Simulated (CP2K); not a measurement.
**B3N3H6 (SMILES B1NBNBN1): PM6**

Aim: the energy change on altering one bond length of B3N3H6 at PM6, from 2 runs. 

The calculation is run with CP2K 2026.2.

3 further runs of the same task are left out: 2 that didn't finish, 1 set aside as unsound or not needed.

## (1) The system as given

B3N3H6 has 12 atoms, charge 0, and is taken as a singlet. As SMILES, `B1NBNBN1`. The coordinates come from a PBE0-D4/def2-TZVP relaxation. This is one conformer, not always the lowest.

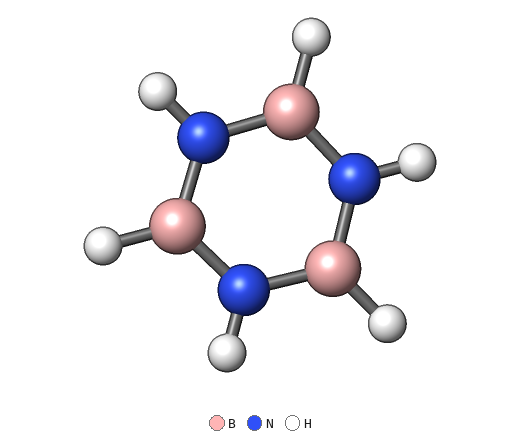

Viewed from a chosen angle; boron pink, nitrogen blue, hydrogen white.

## (2) A single-point energy at PM6

gas.inp

```
&GLOBAL
 PROJECT gas
 RUN_TYPE ENERGY
 PRINT_LEVEL MEDIUM
&END GLOBAL

&FORCE_EVAL
 METHOD QUICKSTEP
 &DFT
  CHARGE 0
  MULTIPLICITY 1
  &QS
   METHOD PM6
   EPS_DEFAULT 1.0E-10
   &SE
    &COULOMB
     CUTOFF [angstrom] 50
     RC_RANGE [angstrom] 0
    &END COULOMB
    &EXCHANGE
     CUTOFF [angstrom] 50
     RC_RANGE [angstrom] 0
    &END EXCHANGE
   &END SE
  &END QS
  &POISSON
   PERIODIC NONE
   POISSON_SOLVER ANALYTIC
  &END POISSON
  &SCF
   SCF_GUESS ATOMIC
   EPS_SCF 1.0E-07
   MAX_SCF 80
   ADDED_MOS 4
   &DIAGONALIZATION
    ALGORITHM STANDARD
   &END DIAGONALIZATION
   &MIXING
    METHOD DIRECT_P_MIXING
    ALPHA 0.4
   &END MIXING
  &END SCF
  &PRINT
   &MOMENTS
    PERIODIC F
    REFERENCE COM
    MAX_MOMENT 1
   &END MOMENTS
   &MO ON
    ENERGIES T
    OCCUPATION_NUMBERS T
    NDIGITS 6
    &EACH
     QS_SCF 0
    &END EACH
    ADD_LAST NUMERIC
   &END MO
   &HIRSHFELD OFF
   &END HIRSHFELD
  &END PRINT
 &END DFT
 &SUBSYS
  &CELL
   ABC [angstrom] 16.4 16.3 15.2
   PERIODIC NONE
  &END CELL
  &COORD
   UNIT bohr
   B     -1.3711853    -2.3115508     0.4793479
   N      0.9905377    -1.8077309     1.6692329
   B      2.3907303     0.4509076     1.2386966
   N      1.3321813     2.2458639    -0.4656852
   B     -1.0195639     1.8606810    -1.7180256
   N     -2.3227758    -0.4380763    -1.2034532
   H     -2.5074587    -4.2272418     0.8765117
   H      1.7004701    -3.1033838     2.8655051
   H      4.3720137     0.8245442     2.2651769
   H      2.2869655     3.8554381    -0.7994864
   H     -1.8644416     3.4026031    -3.1418587
   H     -3.9874733    -0.7520354    -2.0659998
  &END COORD
  &TOPOLOGY
   &CENTER_COORDINATES
   &END CENTER_COORDINATES
  &END TOPOLOGY
 &END SUBSYS
&END FORCE_EVAL
```

Command:

```bash
$ OMP_NUM_THREADS=1 cp2k.psmp -i gas.inp > gas.out 2>&1
```

The log of the run:

```text
CP2K| version string:                                       CP2K version 2026.2
[...]
 GLOBAL| Method name                                                        CP2K
[...]
 GLOBAL| Run type                                                         ENERGY
[...]
                             - Atoms:                                         12
[...]
                             - Spherical basis functions:                     30
[...]
 Number of electrons:                                                         30
[...]
     1 P_Mix/Diag. 0.40E+00    0.0     0.69667890       -20.4489911892 -2.04E+01
[...]
    17 DIIS/Diag.  0.65E-07    0.0     0.00000005       -29.1062041598 -1.63E-13
  *** SCF run converged in    17 steps ***
  Core-core repulsion energy [eV]:                           2254.51927652380800
  Core Hamiltonian energy [eV]:                             -1232.48396505886853
  Two-electron integral energy [eV]:                        -3628.11081092686527
  Electronic energy [eV]:                                   -3046.53937052230140
  Total energy [eV]:                                         -792.02009399849294
  Atomic reference energy [eV]:                               786.85622739004907
  Heat of formation [kcal/mol]:                              -119.08160235638128
[...]
 SE_DIPOLE| Moment [Debye]         -0.00000874       0.00000004       0.00013839
 SE_DIPOLE| Derivative [a.u.]       0.00000000       0.00000000       0.00000000
 ENERGY| Total FORCE_EVAL ( QS ) energy [hartree]            -29.106204159758825
[...]
```

Wall time 0.22 s (1 thread of Arm Neoverse V2, shared host).

## (3) The distorted shape, same level

job.inp

```
&FORCE_EVAL
  METHOD QS
  &DFT
    &QS
      METHOD PM6
      EPS_DEFAULT 1.0E-10
      &SE
        &COULOMB
          CUTOFF [angstrom] 50
          RC_RANGE [angstrom] 0
        &END COULOMB
        &EXCHANGE
          CUTOFF [angstrom] 50
          RC_RANGE [angstrom] 0
        &END EXCHANGE
      &END SE
    &END QS
    &POISSON
      PERIODIC NONE
      POISSON_SOLVER ANALYTIC
    &END POISSON
    &SCF
      SCF_GUESS ATOMIC
      EPS_SCF 1.0E-07
      MAX_SCF 80
      ADDED_MOS 4
      &DIAGONALIZATION
        ALGORITHM STANDARD
      &END DIAGONALIZATION
      &MIXING
        METHOD DIRECT_P_MIXING
        ALPHA 0.4
      &END MIXING
    &END SCF
    &PRINT
      &MOMENTS
        PERIODIC F
        REFERENCE COM
        MAX_MOMENT 1
      &END MOMENTS
      &MO ON
        ENERGIES T
        OCCUPATION_NUMBERS T
        NDIGITS 6
        &EACH
          QS_SCF 0
        &END EACH
        ADD_LAST NUMERIC
      &END MO
      &HIRSHFELD OFF
      &END HIRSHFELD
    &END PRINT
  &END DFT
  ! atoms, cell and kinds
  &SUBSYS
    ! vacuum box
    &CELL
      ABC 16.4 16.8 15.2
      PERIODIC NONE
    &END CELL
    &COORD
      UNIT bohr
      B     -0.8030146    -1.3536467     0.2807547
      N      1.5587085    -0.8498268     1.4706397
      B      2.9589010     1.4088116     1.0401034
      N      1.9003521     3.2037680    -0.6642784
      B     -0.4513932     2.8185851    -1.9166188
      N     -1.7546050     0.5198278    -1.4020464
      H     -2.5074587    -4.2272418     0.8765117
      H      2.2686408    -2.1454798     2.6669119
      H      4.9401844     1.7824483     2.0665837
      H      2.8551362     4.8133422    -0.9980796
      H     -1.2962709     4.3605071    -3.3404519
      H     -3.4193026     0.2058687    -2.2645930
    &END COORD
    &TOPOLOGY
      &CENTER_COORDINATES
      &END CENTER_COORDINATES
    &END TOPOLOGY
  &END SUBSYS
&END FORCE_EVAL

&GLOBAL
  PROJECT_NAME job
  RUN_TYPE ENERGY
  PRINT_LEVEL MEDIUM
&END GLOBAL
```

Command:

```bash
$ OMP_NUM_THREADS=1 cp2k.psmp -i job.inp > job.out 2>&1
```

The log of the run:

```text
CP2K| version string:                                       CP2K version 2026.2
[...]
 GLOBAL| Method name                                                        CP2K
[...]
 GLOBAL| Run type                                                         ENERGY
[...]
                             - Atoms:                                         12
[...]
                             - Spherical basis functions:                     30
[...]
 Number of electrons:                                                         30
[...]
     1 P_Mix/Diag. 0.40E+00    0.0     0.69715893       -20.5381764712 -2.05E+01
[...]
    18 DIIS/Diag.  0.30E-07    0.0     0.00000006       -29.0130025353 -9.24E-14
  *** SCF run converged in    18 steps ***
  Core-core repulsion energy [eV]:                           2231.43653715190658
  Core Hamiltonian energy [eV]:                             -1228.61299820778777
  Two-electron integral energy [eV]:                        -3584.61497552459559
  Electronic energy [eV]:                                   -3020.92048597008534
  Total energy [eV]:                                         -789.48394881817876
  Atomic reference energy [eV]:                               786.85622739004907
  Heat of formation [kcal/mol]:                               -60.59670048335807
[...]
 SE_DIPOLE| Moment [Debye]          0.13651937       0.23018024      -0.04757918
 SE_DIPOLE| Derivative [a.u.]       0.00000000       0.00000000       0.00000000
 ENERGY| Total FORCE_EVAL ( QS ) energy [hartree]            -29.013002535259190
[...]
```

Wall time 0.21 s (1 thread of Arm Neoverse V2, shared host).

## (4) Outcome

Level: PM6.

| quantity | value |
| --- | --- |
| first shape: total energy | -29.10620 Eh |
| first shape: dipole moment | 0.00 D |
| first shape: HOMO energy | -10.25 eV |
| first shape: LUMO energy | 1.02 eV |
| first shape: HOMO–LUMO gap | 11.27 eV |
| first shape: heat of formation | -119.1 kcal/mol |
| distorted shape: total energy | -29.01300 Eh |
| distorted shape: dipole moment | 0.27 D |
| distorted shape: HOMO energy | -9.50 eV |
| distorted shape: LUMO energy | 1.06 eV |
| distorted shape: HOMO–LUMO gap | 10.56 eV |
| distorted shape: heat of formation | -60.6 kcal/mol |
| energy change with the B1–H7 bond stretched from 1.197 to 1.796 Å | 2.536 eV |

In words: With the B1–H7 bond stretched from 1.197 to 1.796 Å the energy rises by 2.54 eV (58 kcal/mol). The first shape isn't relaxed at this level, so the change isn't measured from a minimum.
